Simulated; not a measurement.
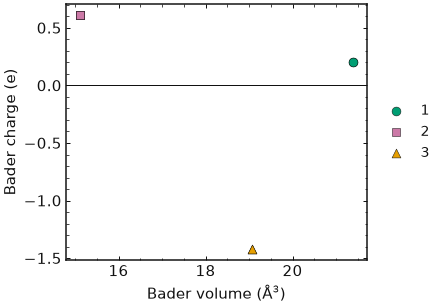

Bader charges of the atoms (positive: electrons lost), against the volumes of their basins.

The material is YTi2Cl, space group P6_3/mmc, 8 atoms in the cell, a structure borrowed from another compound.

Method: DFT with PBE, PAW plane waves, on-site exact exchange 0.24 on Ti d, spin-polarised, 8×8×2 k mesh, 420 eV cutoff, Fermi-Dirac smearing of 0.1 eV.

**Which number is which element?**

1 is Y; 2 is Ti; 3 is Cl. The Bader charges are Ti +0.61 e, Y +0.20 e and Cl −1.42 e.

This magnetic state lies 6 meV an atom above the lowest one found. The structure was built from a prototype or by substitution, so it need not be a known phase. The atoms aren't at rest in this cell (largest force 1.0 eV/Å), so the relaxed material can differ. Some starting moments didn't survive the run. The cell is at 19 GPa in this functional.

Timing: the run behind this (8 atoms in its input) took 16 min on one thread (processor not recorded). The program was a development build.
